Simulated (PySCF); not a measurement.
# C₄H₇NSi: core binding energies at several levels of theory

Aim: compute the core binding energies of C₄H₇NSi (`N#CC1C[SiH2]C1`) at several levels, and see how far they spread and what each costs.

Programs: PySCF 2.14.0, with density-fitted response routines of our own. Each step states its level of theory. These are calculated values for one molecule in the gas phase, unless marked as measured. Atoms count from 0, in the outputs and in this text.

### 1 The molecule as given

13 atoms, charge 0, multiplicity 1; geometry from: GFN2-xTB. The atoms were then displaced at random by about 0.01 Å, so the start is not that level's minimum.

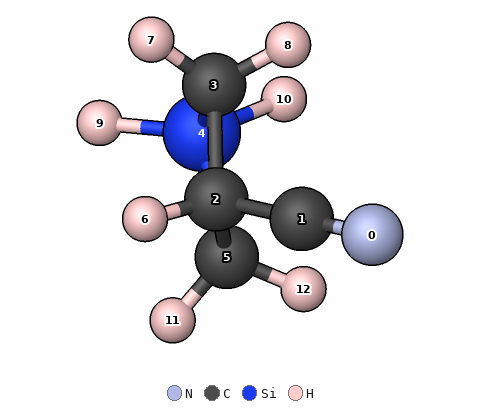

The starting geometry (nitrogen light blue, carbon dark grey, silicon blue, hydrogen pink), atoms numbered.

### 2 Geometry optimisation at PBE0-D3(BJ)/def2-SVP

Job settings and geometry (Å):

```
{"job": {"xc": "PBE0", "basis": "def2-SVP", "d3": "d3bj", "grid": 1, "shake": 0.01, "kind": "geom"}, "charge": 0, "multiplicity": 1}
N     -2.536850    -0.422930     1.726710
C     -1.826610    -0.302480     0.849440
C     -0.877160    -0.166500    -0.210160
C     -0.061330     1.187510    -0.151420
Si     1.584550     0.271850    -0.272790
C      0.326870    -1.146160    -0.058760
H     -1.357050    -0.295960    -1.159250
H     -0.362190     1.873510    -0.950580
H     -0.264590     1.706230     0.815860
H      2.223920     0.342740    -1.565540
H      2.519990     0.492990     0.840360
H      0.323970    -1.946230    -0.790310
H      0.312300    -1.611440     0.916110
```

Run with:

```console
$ OMP_NUM_THREADS=1 python probes_run.py task.json out
```

One launch serves the whole session: the jobs run in the order shown.

Output:

```text
step   0  E = -500.22492087  max force = 0.047586
step   1  E = -500.23209786  max force = 0.005433
step   2  E = -500.23235262  max force = 0.001173
step   3  E = -500.23255419  max force = 0.003381
step   4  E = -500.23269345  max force = 0.003436
step   5  E = -500.23291246  max force = 0.002230
step   6  E = -500.23317315  max force = 0.002162
step   7  E = -500.23336970  max force = 0.002529
step   8  E = -500.23351275  max force = 0.001998
step   9  E = -500.23355384  max force = 0.000800
step  10  E = -500.23356228  max force = 0.000440
optimisation converged
```

Wall time 90 s (1 thread of Arm Neoverse N1, shared host); peak memory 0.49 GiB.

The steps of the relaxation:

| step | energy from step 0 (eV) | largest force component (eV/Å) |
| --- | --- | --- |
| 0 | 0.0000 | 2.4470 |
| 1 | -0.1953 | 0.2794 |
| 2 | -0.2022 | 0.0603 |
| 3 | -0.2077 | 0.1739 |
| 4 | -0.2115 | 0.1767 |
| 5 | -0.2175 | 0.1147 |
| 6 | -0.2246 | 0.1112 |
| 7 | -0.2299 | 0.1300 |
| 8 | -0.2338 | 0.1027 |
| 9 | -0.2349 | 0.0411 |
| 10 | -0.2351 | 0.0226 |

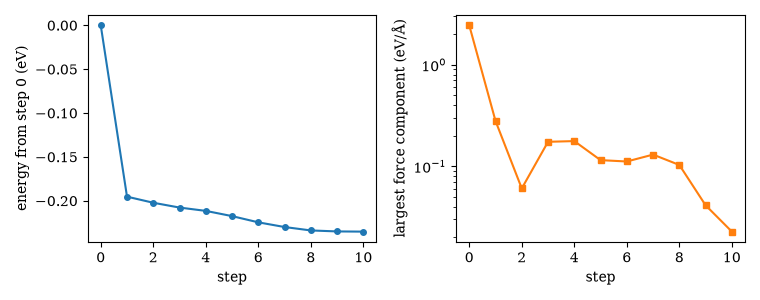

Energy and force, step by step.

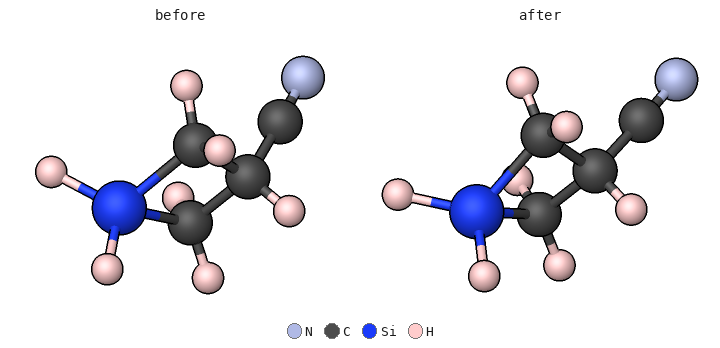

The geometry before (left) and after (right).

Close pairs (by a distance rule), those that changed most:

| bond | before (Å) | after (Å) | change (Å) |
| --- | --- | --- | --- |
| Si4–H9 | 1.444 | 1.494 | +0.050 |
| C2–H6 | 1.071 | 1.103 | +0.032 |
| C1–C2 | 1.429 | 1.458 | +0.029 |
| N0–C1 | 1.135 | 1.158 | +0.023 |
| C2–C3 | 1.582 | 1.559 | -0.023 |
| Si4–H10 | 1.471 | 1.493 | +0.022 |
| C5–H12 | 1.080 | 1.102 | +0.021 |
| C3–H8 | 1.116 | 1.101 | -0.015 |

The end geometry stands in the next job.

| at the end point | value |
| --- | --- |
| point group (found at 0.08 Å tolerance) | Cs |
| rotational constants (GHz, main isotopes) | 8.367, 1.708, 1.527 |
| dipole moment (D) | 3.83 |

### 3 Core-electron binding energies: SCAN, X2C

Job settings and geometry (Å):

```
{"job": {"kind": "xps"}, "charge": 0, "multiplicity": 1}
N     -2.866804    -0.293575     1.389837
C     -1.970381    -0.169329     0.666918
C     -0.811841    -0.011266    -0.204653
C     -0.032756     1.330606    -0.053108
Si     1.533682     0.349586    -0.495206
C      0.340583    -1.036330     0.018390
H     -1.171090    -0.098111    -1.243784
H     -0.402198     2.164918    -0.663641
H     -0.010406     1.645871     1.001982
H      1.853846     0.361441    -1.954237
H      2.784115     0.566699     0.290274
H      0.248909    -1.985571    -0.525610
H      0.451889    -1.256279     1.092153
```

Method: delta-SCF UKS SCAN, pcX-2 on the ionised atom, pcseg-1 elsewhere, spin-free X2C.

Output:

```text
ground state, core basis on atom 0 (N), 154 functions
  cycle   1  E = -501.27051748  |g| = 5.51e-01
  cycle   2  E = -501.06981699  |g| = 1.07e+00
  cycle   3  E = -501.32490333  |g| = 3.19e-01
  cycle   4  E = -501.34787186  |g| = 6.26e-02
  cycle   5  E = -501.34888379  |g| = 1.78e-02
  cycle   6  E = -501.34895317  |g| = 4.83e-03
  cycle   7  E = -501.34895845  |g| = 1.50e-03
  cycle   8  E = -501.34895845  |g| = 4.56e-04
  E(ground) = -501.38924372 Eh
hole in N 1s of atom 0
  cycle   1  E = -485.76638718  |g| = 1.84e+00
  cycle   2  E = -482.15583069  |g| = 2.85e+00
  cycle   3  E = -485.98342966  |g| = 8.85e-01
  cycle   4  E = -486.27406320  |g| = 7.04e-01
  cycle   5  E = -486.43664412  |g| = 3.05e-01
  cycle   6  E = -486.47321103  |g| = 6.95e-02
  cycle   7  E = -486.47603858  |g| = 2.23e-02
  cycle   8  E = -486.47639740  |g| = 9.17e-03
  cycle   9  E = -486.47649435  |g| = 5.06e-03
  cycle  10  E = -486.47654053  |g| = 2.54e-03
  cycle  11  E = -486.47654917  |g| = 1.46e-03
  cycle  12  E = -486.47654911  |g| = 2.41e-04
  E(ion) = -486.51652297 Eh   <S^2> = 0.8072   hole on atom = 1.000   binding energy = 404.707 eV
ground state, core basis on atom 1 (C), 154 functions
  cycle   1  E = -501.33881875  |g| = 5.82e-02
  cycle   2  E = -501.33843455  |g| = 4.57e-02
  cycle   3  E = -501.33799395  |g| = 6.33e-02
  cycle   4  E = -501.33888493  |g| = 7.74e-03
  cycle   5  E = -501.33889926  |g| = 5.64e-04
  cycle   6  E = -501.33889950  |g| = 2.46e-04
  E(ground) = -501.38268320 Eh
hole in C 1s of atom 1
  cycle   1  E = -490.06186050  |g| = 1.50e+00
  cycle   2  E = -484.30039625  |g| = 2.91e+00
  cycle   3  E = -486.10151972  |g| = 1.82e+00
  cycle   4  E = -490.08933639  |g| = 1.08e+00
  cycle   5  E = -490.49214072  |g| = 3.95e-01
  cycle   6  E = -490.59053539  |g| = 2.12e-01
  cycle   7  E = -490.60826147  |g| = 7.55e-02
  cycle   8  E = -490.61149996  |g| = 1.74e-02
  cycle   9  E = -490.61170827  |g| = 8.23e-03
  cycle  10  E = -490.61178469  |g| = 4.60e-03
  cycle  11  E = -490.61183048  |g| = 3.29e-03
  cycle  12  E = -490.61185869  |g| = 1.22e-03
  cycle  13  E = -490.61186269  |g| = 2.82e-04
  E(ion) = -490.65364193 Eh   <S^2> = 0.8169   hole on atom = 1.000   binding energy = 291.952 eV
ground state, core basis on atom 2 (C), 154 functions
  cycle   1  E = -501.33683646  |g| = 6.25e-02
  cycle   2  E = -501.33580029  |g| = 7.26e-02
  cycle   3  E = -501.33620069  |g| = 5.97e-02
  cycle   4  E = -501.33700899  |g| = 7.86e-03
  cycle   5  E = -501.33702138  |g| = 1.02e-03
  cycle   6  E = -501.33702247  |g| = 2.16e-04
  E(ground) = -501.37850941 Eh
hole in C 1s of atom 2
  cycle   1  E = -490.02357572  |g| = 1.52e+00
  cycle   2  E = -488.49247746  |g| = 2.36e+00
  cycle   3  E = -490.23175638  |g| = 8.90e-01
  cycle   4  E = -490.40887556  |g| = 6.35e-01
  cycle   5  E = -490.59369315  |g| = 1.01e-01
  cycle   6  E = -490.59767856  |g| = 1.96e-02
  cycle   7  E = -490.59789565  |g| = 7.52e-03
  cycle   8  E = -490.59794525  |g| = 3.09e-03
  cycle   9  E = -490.59796021  |g| = 1.88e-03
  cycle  10  E = -490.59796765  |g| = 1.20e-03
  cycle  11  E = -490.59797143  |g| = 6.21e-04
  cycle  12  E = -490.59797065  |g| = 3.03e-04
  E(ion) = -490.63830472 Eh   <S^2> = 0.7739   hole on atom = 1.000   binding energy = 292.256 eV
ground state, core basis on atom 3 (C), 154 functions
  cycle   1  E = -501.33616306  |g| = 5.78e-02
  cycle   2  E = -501.33611665  |g| = 2.14e-02
  cycle   3  E = -501.33610878  |g| = 2.20e-02
  cycle   4  E = -501.33622852  |g| = 3.31e-03
  cycle   5  E = -501.33623174  |g| = 1.33e-03
  cycle   6  E = -501.33623299  |g| = 2.42e-04
  E(ground) = -501.37766366 Eh
hole in C 1s of atom 3
  cycle   1  E = -490.07403607  |g| = 1.51e+00
  cycle   2  E = -489.12579764  |g| = 1.98e+00
  cycle   3  E = -490.51965472  |g| = 5.46e-01
  cycle   4  E = -490.44375388  |g| = 6.64e-01
  cycle   5  E = -490.65212973  |g| = 9.64e-02
  cycle   6  E = -490.65610906  |g| = 2.57e-02
  cycle   7  E = -490.65643194  |g| = 8.09e-03
  cycle   8  E = -490.65646494  |g| = 3.71e-03
  cycle   9  E = -490.65647340  |g| = 1.23e-03
  cycle  10  E = -490.65647613  |g| = 5.76e-04
  cycle  11  E = -490.65647471  |g| = 3.11e-04
  E(ion) = -490.69693332 Eh   <S^2> = 0.7698   hole on atom = 1.000   binding energy = 290.637 eV
ground state, core basis on atom 4 (Si), 165 functions
  cycle   1  E = -501.42957911  |g| = 2.86e-01
  cycle   2  E = -501.42960859  |g| = 3.51e-02
  cycle   3  E = -501.42941462  |g| = 3.83e-02
  cycle   4  E = -501.42963320  |g| = 2.30e-02
  cycle   5  E = -501.42974742  |g| = 5.68e-03
  cycle   6  E = -501.42975279  |g| = 4.46e-04
  E(ground) = -501.43053062 Eh
hole in Si 1s of atom 4
  cycle   1  E = -432.48887989  |g| = 4.35e+00
  cycle   2  E = -431.70480267  |g| = 2.45e+00
  cycle   3  E = -427.19450223  |g| = 2.86e+00
  cycle   4  E = -433.44644358  |g| = 4.33e-01
  cycle   5  E = -433.48945424  |g| = 3.34e-01
  cycle   6  E = -433.55074311  |g| = 7.50e-02
  cycle   7  E = -433.55360229  |g| = 3.32e-02
  cycle   8  E = -433.55356599  |g| = 3.36e-02
  cycle   9  E = -433.55408425  |g| = 6.24e-03
  cycle  10  E = -433.55410063  |g| = 1.99e-03
  cycle  11  E = -433.55410285  |g| = 3.63e-04
  E(ion) = -433.56242366 Eh   <S^2> = 0.7526   hole on atom = 1.000   binding energy = 1846.785 eV
hole in Si 2p of atom 4
  cycle   1  E = -497.14795808  |g| = 1.24e+00
  cycle   2  E = -496.44562917  |g| = 1.46e+00
  cycle   3  E = -497.28750456  |g| = 5.67e-01
  cycle   4  E = -497.41591655  |g| = 3.68e-01
  cycle   5  E = -497.45781417  |g| = 2.01e-01
  cycle   6  E = -497.47753989  |g| = 1.86e-02
  cycle   7  E = -497.47769953  |g| = 7.94e-03
  cycle   8  E = -497.47773050  |g| = 2.19e-03
  cycle   9  E = -497.47773292  |g| = 9.38e-04
  cycle  10  E = -497.47773410  |g| = 4.30e-04
  E(ion) = -497.48946305 Eh   <S^2> = 0.7532   hole on atom = 1.002   binding energy = 107.242 eV
  2p3/2 = 107.031 eV   2p1/2 = 107.654 eV
```

It took 63 s on 1 thread of Arm Neoverse N1, shared host; peak memory 0.69 GiB.

The holes in one table. −ε is the ground-state orbital energy:

| hole | stands for | environment | ΔSCF (eV; 2p as the shell's mean) | −ε (eV) | ⟨S²⟩ |
| --- | --- | --- | --- | --- | --- |
| N1s on N0 | N0 | nitrile nitrogen | 404.71 | 385.8 | 0.807 |
| C1s on C1 | C1 | nitrile carbon | 291.95 | 274.5 | 0.817 |
| C1s on C2 | C2 | sp3 CH α to a nitrile | 292.26 | 275.5 | 0.774 |
| C1s on C3 | C3, C5 | sp3 CH2 bonded to Si | 290.64 | 274.1 | 0.770 |
| Si1s on Si4 | Si4 | silicon bonded to 2 C, 2 H, in a 4-membered ring | 1846.79 | 1793.8 | 0.753 |
| Si2p on Si4 | Si4 | silicon bonded to 2 C, 2 H, in a 4-membered ring | 107.24 | 96.6 | 0.753 |

Each hole run stands for the others of its class of like atoms.

With the spin-orbit splitting: Si4 2p3/2 107.03, 2p1/2 107.65 eV. The table gives each 2p level as the mean over the whole 2p shell (two parts 2p3/2, one part 2p1/2), which differs a little from the single hole in the log.

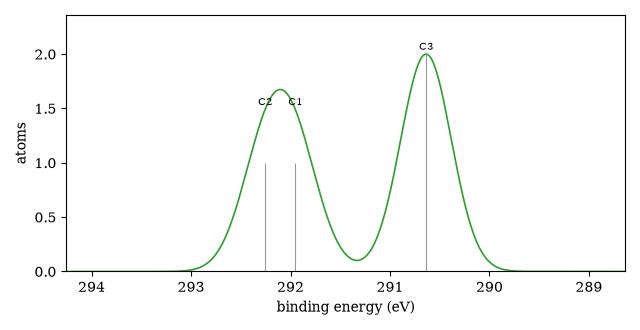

The C1s photoelectron lines, weighted by the number of atoms. Lines are broadened to a width of 0.60 eV (Gaussian).

### 4 Core holes by ΔSCF: B3LYP, X2C

Settings changed since step 3:

```diff
@@ -1,2 +1,2 @@
-{"job": {"kind": "xps"}, "charge": 0, "multiplicity": 1}
+{"job": {"kind": "xps", "xc": "B3LYP"}, "charge": 0, "multiplicity": 1}
 N     -2.866804    -0.293575     1.389837
```

Method: delta-SCF UKS B3LYP, pcX-2 on the ionised atom, pcseg-1 elsewhere, spin-free X2C.

Output:

```text
ground state, core basis on atom 0 (N), 154 functions
  cycle   1  E = -501.41776709  |g| = 5.29e-01
  cycle   2  E = -501.21797017  |g| = 1.09e+00
  cycle   3  E = -501.47886954  |g| = 1.89e-01
  cycle   4  E = -501.48696871  |g| = 5.17e-02
  cycle   5  E = -501.48762148  |g| = 1.18e-02
  cycle   6  E = -501.48765828  |g| = 1.74e-03
  cycle   7  E = -501.48765857  |g| = 3.69e-04
  E(ground) = -501.48756194 Eh
hole in N 1s of atom 0
  cycle   1  E = -485.91201207  |g| = 1.85e+00
  cycle   2  E = -483.85170609  |g| = 2.60e+00
  cycle   3  E = -486.37934539  |g| = 6.19e-01
  cycle   4  E = -486.51162287  |g| = 4.43e-01
  cycle   5  E = -486.60321192  |g| = 1.44e-01
  cycle   6  E = -486.61042445  |g| = 3.08e-02
  cycle   7  E = -486.61087915  |g| = 1.21e-02
  cycle   8  E = -486.61096306  |g| = 3.41e-03
  cycle   9  E = -486.61097763  |g| = 1.50e-03
  cycle  10  E = -486.61098297  |g| = 9.12e-04
  cycle  11  E = -486.61098345  |g| = 2.29e-04
  E(ion) = -486.61085412 Eh   <S^2> = 0.7741   hole on atom = 1.000   binding energy = 404.816 eV
ground state, core basis on atom 1 (C), 154 functions
  cycle   1  E = -501.47973750  |g| = 5.43e-02
  cycle   2  E = -501.47825830  |g| = 9.06e-02
  cycle   3  E = -501.47987235  |g| = 2.51e-02
  cycle   4  E = -501.48000497  |g| = 3.97e-03
  cycle   5  E = -501.48000842  |g| = 5.16e-04
  cycle   6  E = -501.48000877  |g| = 8.13e-05
  E(ground) = -501.47988242 Eh
hole in C 1s of atom 1
  cycle   1  E = -490.20359679  |g| = 1.51e+00
  cycle   2  E = -485.98674240  |g| = 2.82e+00
  cycle   3  E = -490.25784621  |g| = 8.69e-01
  cycle   4  E = -490.45110312  |g| = 8.53e-01
  cycle   5  E = -490.73246132  |g| = 1.40e-01
  cycle   6  E = -490.74041243  |g| = 6.52e-02
  cycle   7  E = -490.74252370  |g| = 1.33e-02
  cycle   8  E = -490.74266271  |g| = 5.18e-03
  cycle   9  E = -490.74271730  |g| = 3.11e-03
  cycle  10  E = -490.74275646  |g| = 1.86e-03
  cycle  11  E = -490.74276100  |g| = 8.77e-04
  cycle  12  E = -490.74276142  |g| = 1.85e-04
  E(ion) = -490.74259456 Eh   <S^2> = 0.7813   hole on atom = 1.000   binding energy = 292.176 eV
ground state, core basis on atom 2 (C), 154 functions
  cycle   1  E = -501.47592843  |g| = 4.45e-02
  cycle   2  E = -501.47586726  |g| = 2.54e-02
  cycle   3  E = -501.47594898  |g| = 1.72e-02
  cycle   4  E = -501.47600957  |g| = 7.67e-03
  cycle   5  E = -501.47602173  |g| = 5.35e-04
  cycle   6  E = -501.47602272  |g| = 1.35e-04
  E(ground) = -501.47591188 Eh
hole in C 1s of atom 2
  cycle   1  E = -490.16837833  |g| = 1.53e+00
  cycle   2  E = -489.11472220  |g| = 2.11e+00
  cycle   3  E = -490.53487093  |g| = 6.78e-01
  cycle   4  E = -490.60753696  |g| = 5.36e-01
  cycle   5  E = -490.73287552  |g| = 6.00e-02
  cycle   6  E = -490.73438851  |g| = 1.24e-02
  cycle   7  E = -490.73447510  |g| = 2.64e-03
  cycle   8  E = -490.73448103  |g| = 9.98e-04
  cycle   9  E = -490.73448185  |g| = 5.88e-04
  cycle  10  E = -490.73448292  |g| = 2.73e-04
  E(ion) = -490.73440989 Eh   <S^2> = 0.7607   hole on atom = 1.000   binding energy = 292.291 eV
ground state, core basis on atom 3 (C), 154 functions
  cycle   1  E = -501.47579867  |g| = 4.33e-02
  cycle   2  E = -501.47575714  |g| = 2.12e-02
  cycle   3  E = -501.47579080  |g| = 1.75e-02
  cycle   4  E = -501.47585486  |g| = 6.29e-03
  cycle   5  E = -501.47586453  |g| = 5.89e-04
  cycle   6  E = -501.47586510  |g| = 1.38e-04
  E(ground) = -501.47559121 Eh
hole in C 1s of atom 3
  cycle   1  E = -490.21965964  |g| = 1.52e+00
  cycle   2  E = -489.50425232  |g| = 1.87e+00
  cycle   3  E = -490.72749416  |g| = 3.89e-01
  cycle   4  E = -490.70051412  |g| = 4.55e-01
  cycle   5  E = -490.79231526  |g| = 5.60e-02
  cycle   6  E = -490.79368528  |g| = 1.35e-02
  cycle   7  E = -490.79377941  |g| = 3.45e-03
  cycle   8  E = -490.79378800  |g| = 1.53e-03
  cycle   9  E = -490.79378989  |g| = 5.13e-04
  cycle  10  E = -490.79378999  |g| = 2.02e-04
  E(ion) = -490.79356130 Eh   <S^2> = 0.7610   hole on atom = 1.000   binding energy = 290.673 eV
ground state, core basis on atom 4 (Si), 165 functions
  cycle   1  E = -501.54261978  |g| = 1.64e-01
  cycle   2  E = -501.54271328  |g| = 3.56e-02
  cycle   3  E = -501.54275945  |g| = 2.09e-02
  cycle   4  E = -501.54282880  |g| = 5.05e-03
  cycle   5  E = -501.54283487  |g| = 7.52e-04
  cycle   6  E = -501.54283502  |g| = 2.45e-04
  E(ground) = -501.54290073 Eh
hole in Si 1s of atom 4
  cycle   1  E = -432.64107188  |g| = 4.39e+00
  cycle   2  E = -432.76307749  |g| = 2.11e+00
  cycle   3  E = -433.37983136  |g| = 7.74e-01
  cycle   4  E = -433.63819671  |g| = 4.23e-01
  cycle   5  E = -433.68580982  |g| = 2.89e-01
  cycle   6  E = -433.72388386  |g| = 2.13e-02
  cycle   7  E = -433.72403668  |g| = 1.33e-02
  cycle   8  E = -433.72413049  |g| = 2.00e-03
  cycle   9  E = -433.72413198  |g| = 4.48e-04
  E(ion) = -433.72423155 Eh   <S^2> = 0.7519   hole on atom = 1.000   binding energy = 1845.440 eV
hole in Si 2p of atom 4
  cycle   1  E = -497.26943553  |g| = 1.23e+00
  cycle   2  E = -497.16236324  |g| = 1.09e+00
  cycle   3  E = -497.56065354  |g| = 2.71e-01
  cycle   4  E = -497.58652315  |g| = 1.92e-01
  cycle   5  E = -497.59941584  |g| = 8.21e-02
  cycle   6  E = -497.60259389  |g| = 1.27e-02
  cycle   7  E = -497.60267884  |g| = 2.94e-03
  cycle   8  E = -497.60268418  |g| = 7.99e-04
  cycle   9  E = -497.60268465  |g| = 2.74e-04
  E(ion) = -497.60278919 Eh   <S^2> = 0.7533   hole on atom = 1.002   binding energy = 107.216 eV
  2p3/2 = 107.000 eV   2p1/2 = 107.618 eV
```

Run time: 73 s. Hardware: 1 thread of Arm Neoverse N1, shared host; peak memory 0.71 GiB.

The holes in one table. −ε is the ground-state orbital energy:

| hole | stands for | environment | ΔSCF (eV; 2p as the shell's mean) | −ε (eV) | ⟨S²⟩ |
| --- | --- | --- | --- | --- | --- |
| N1s on N0 | N0 | nitrile nitrogen | 404.82 | 389.7 | 0.774 |
| C1s on C1 | C1 | nitrile carbon | 292.18 | 277.9 | 0.781 |
| C1s on C2 | C2 | sp3 CH α to a nitrile | 292.29 | 278.8 | 0.761 |
| C1s on C3 | C3, C5 | sp3 CH2 bonded to Si | 290.67 | 277.4 | 0.761 |
| Si1s on Si4 | Si4 | silicon bonded to 2 C, 2 H, in a 4-membered ring | 1845.44 | 1803.3 | 0.752 |
| Si2p on Si4 | Si4 | silicon bonded to 2 C, 2 H, in a 4-membered ring | 107.21 | 99.2 | 0.753 |

Each hole run stands for the others of its class of like atoms.

With the spin-orbit splitting: Si4 2p3/2 107.00, 2p1/2 107.62 eV. The table gives each 2p level as the mean over the whole 2p shell (two parts 2p3/2, one part 2p1/2), which differs a little from the single hole in the log.

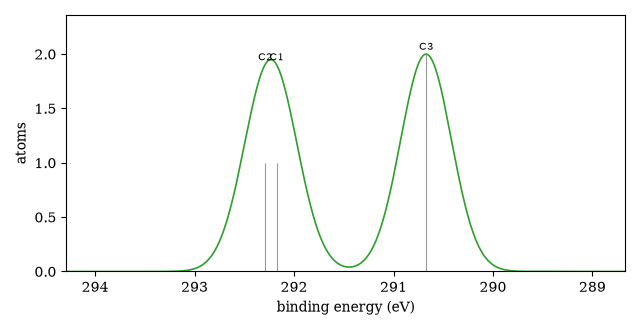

The C1s photoelectron lines, weighted by the number of atoms. Lines are broadened to a width of 0.60 eV (Gaussian).

(Part 1 of 4 ends here.)
